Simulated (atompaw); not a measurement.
**Pseudopotential generation for O**

- system: oxygen (O, Z = 8), core [He], reference valence 2s1.75 2p4.25, valence charge 6.
- method: PAW (atompaw) potential, PBE, scalar-relativistic, made with atompaw 4.2.0.5

### The input
```
O 8
GGA-PBE scalarrelativistic loggrid 1500 logderivrange -4 5 226
2 2 0 0 0 0
2 0 1.75
2 1 4.25
0 0 0
c
v
v
1
2.00 2.00 1.70 1.65
y
-0.45
n
y
0.15
n
custom rrkj gramschmidtortho besselshape
2 1 vpsmatchnc
2.00
2.00
2.00
2.00
```

The lines that ask for output files, and the closing END, are left off the end of the input.

Run as:
```bash
atompaw < O.input > O.log
```

### The program's output
```
 Completed calculations for O (AE)

 Exchange-correlation type: GGA, Perdew-Burke-Ernzerhof

 Radial integration grid is logarithmic
 r0 =   9.4606701E-04 h =   7.5685361E-03   n =      1500 rmax =   8.0000000E+01

 Scalar relativistic calculation

 AEatom converged in  28 iterations
   nz     =   8.00
   delta  =       7.386562550156E-17

 All Electron Orbital energies:
  n  l      occupancy      energy
  1  0      2.0000000E+00 -3.7843114E+01
  2  0      1.7500000E+00 -1.7698017E+00
  2  1      4.2500000E+00 -6.7167991E-01

 Total energy
   Total                    :     -149.72922865453444

 ---
 Completed calculations for O (SC)

 Exchange-correlation type: GGA, Perdew-Burke-Ernzerhof

 Radial integration grid is logarithmic
 r0 =   9.4606701E-04 h =   7.5685361E-03   n =      1500 rmax =   8.0000000E+01

 Scalar relativistic calculation

 SCatom converged in   2 iterations
   nz     =   8.00
   delta  =       1.425225892285E-18

 Valence Electron Orbital energies:
  n  l      occupancy      energy
   2  0      1.7500000E+00 -1.7698017E+00
   2  1      4.2500000E+00 -6.7167991E-01

 Total energy
   Total                    :     -149.72922865454939
   Valence                  :      -40.88304359119773

 PAW parameters:
       lmax =            1
         rc =    2.0050914257480121
        irc =         1013
   rc_shape =    2.0050914257480121
    rc_vloc =    1.7103005514769722
    rc_core =    1.6592703692682738
   Vloc: VPS match (norm-conservation) with l= 2;e=   1.0000E+00
   Projector type: RRKJ pseudization + Gram-Schmidt ortho.
   Bessel compensation charge shape zeroed at rc

 Number of basis functions     4
 No.   n  nodes  l      Energy         Cp coeff         Occ
  1    2    1    0   -0.1769802E+01  0.1000000E+01  0.1750000E+01
  2  999    2    0   -0.4500000E+00 -0.3028161E+00  0.0000000E+00
  3    2    0    1   -0.6716799E+00  0.1000000E+01  0.4250000E+01
  4  999    1    1    0.1500000E+00  0.5726583E+00  0.0000000E+00

 Eigenvalues of overlap operator (in the basis of projectors):
    1       -6.93546942E-01
    2        1.63759639E-01
    3        2.63986629E-01
    4        2.62173249E+01

The overlap operator has at least one negative eigenvalue!
It might be not positive definite...
Program is stopping.
This probably means that your projectors are too similar
or that your PAW basis is incomplete.
Advice: try to change your input parameters (f.i. : reference energies).
```

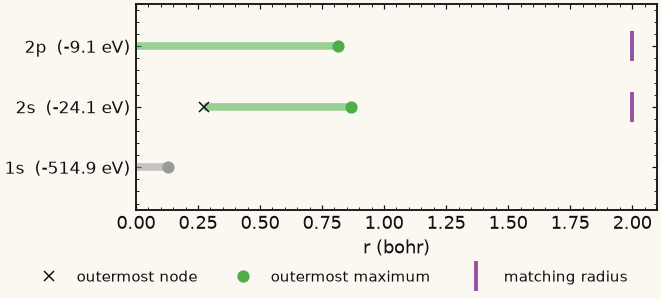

Outer shells of the all-electron reference atom: each bar runs from the outermost node (or the nucleus) to the outermost maximum of u(r); the tick is the radius chosen for the pseudo-wave. Shells without a tick have no pseudo-wave of their own. Levels, nodes and maxima are from ld1.x, scalar-relativistic.

- Radii against the shells: 2s: 2.00 bohr, outside the maximum; 2p: 2.00 bohr, outside the maximum.

### Outcome

- outcome: ended with an error
- hardware: 1 CPU thread, shared host
- wall time: 0.93 s

### What went wrong

The generator stopped with the message “atompaw: The overlap operator has at least one negative eigenvalue!”. In words: the overlap operator built from these waves and projectors is not positive definite.
